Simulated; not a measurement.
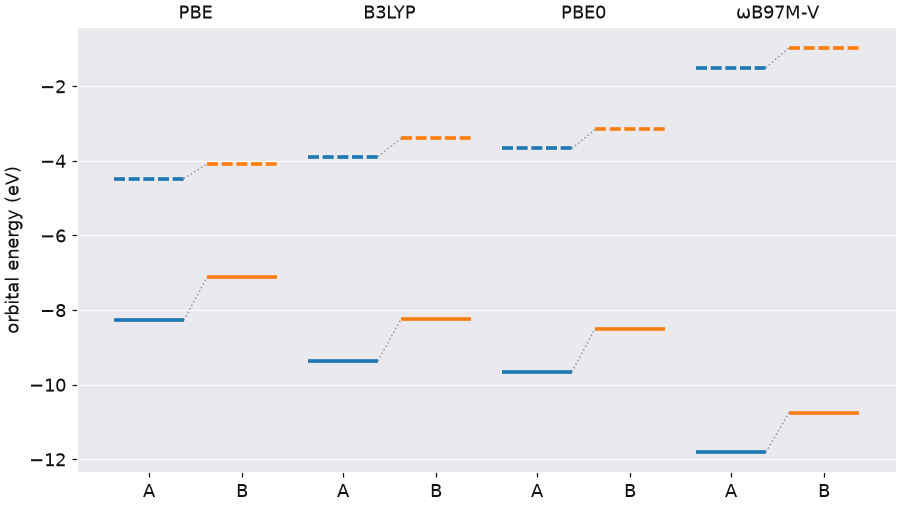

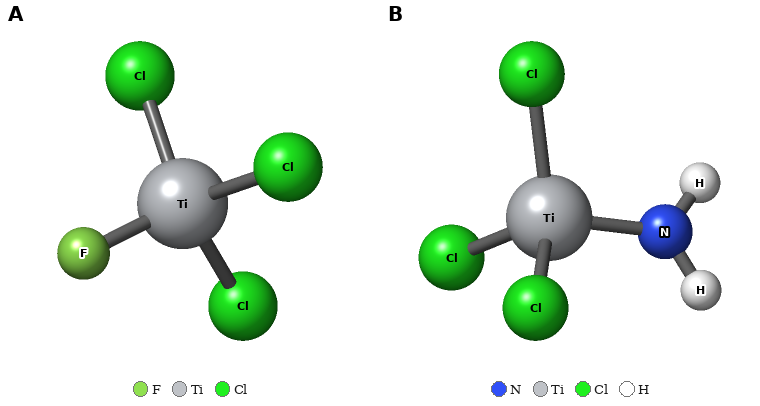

One change: A, TiCl₃F (SMILES [F][Ti]([Cl])([Cl])[Cl]), becomes B, TiNH₂Cl₃ (SMILES [NH2][Ti]([Cl])([Cl])[Cl]). F on Ti is replaced by NH₂. HOMO (solid) and LUMO (dashed) computed in def2-TZVPP at PBE0-D4/def2-TZVP geometries, both minima by their frequencies, gas phase.

**What does the change do to HOMO and LUMO?**

PBE: the HOMO rises by 1.16 eV, the LUMO rises by 0.40 eV, and the separation goes from 3.80 to 3.03 eV. B3LYP: the HOMO rises by 1.14 eV, the LUMO rises by 0.50 eV, and the separation goes from 5.48 to 4.84 eV. PBE0: the HOMO rises by 1.16 eV, the LUMO rises by 0.51 eV, and the separation goes from 5.99 to 5.34 eV. ωB97M-V: the HOMO rises by 1.06 eV, the LUMO rises by 0.54 eV, and the separation goes from 10.30 to 9.78 eV.

**Do the functionals agree on the effect?**

They agree on the direction for both levels; the HOMO shift lies between 1.06 and 1.16 eV and the LUMO shift between 0.40 and 0.54 eV, while the separations themselves differ by up to 6.7 eV between functionals.
